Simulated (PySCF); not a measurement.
# EOM-CCSD calculation of HF

System: HF.
Method: EOM-CCSD/cc-pVTZ, vertical, frozen core, gas phase (PySCF 2.14.0).

The geometry comes from this level: PBE0-D3(BJ)/def2-TZVP.

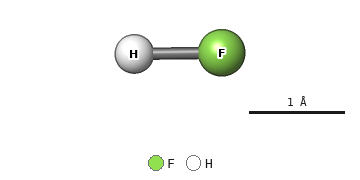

**Figure 1.** The structure as given in the input (ball-and-stick view, seen at a tilt). Bond lengths as drawn: F–H 0.92 Å.

## The input
```
{"job": {"kind": "eom", "basis": "cc-pVTZ", "nip": 8}, "charge": 0, "multiplicity": 1}
F      0.000000     0.000000     0.006224
H     -0.000000    -0.000000     0.926236
```

The first line tells a small driver script what to run in PySCF; the rest is the geometry in Å.

## Log
```
E(HF) = -100.0578619525
E(MP2) = -100.3297816538
E(CCSD) = -100.3319674722
T1 diagnostic = 0.0067

EOM-IP-CCSD (eV)   Koopmans (eV)
  15.8008      17.4947
  15.8008      17.4947
  19.7409      20.6576
```

## Summary

```json
{"quantity": "outcome", "value": "converged"}
{"quantity": "Hartree–Fock energy", "value": "−100.057862 hartree"}
{"quantity": "MP2 energy", "value": "−100.329782 hartree"}
{"quantity": "CCSD energy", "value": "−100.331967 hartree"}
{"quantity": "T1 diagnostic", "value": "0.007"}
{"quantity": "hardware", "value": "1 thread of Intel Xeon @ 2.50GHz (Skylake/Cascade Lake), 189 GiB of memory available, shared host"}
{"quantity": "wall time", "value": "2.2 s"}
{"quantity": "peak memory", "value": "0.23 GiB"}
```
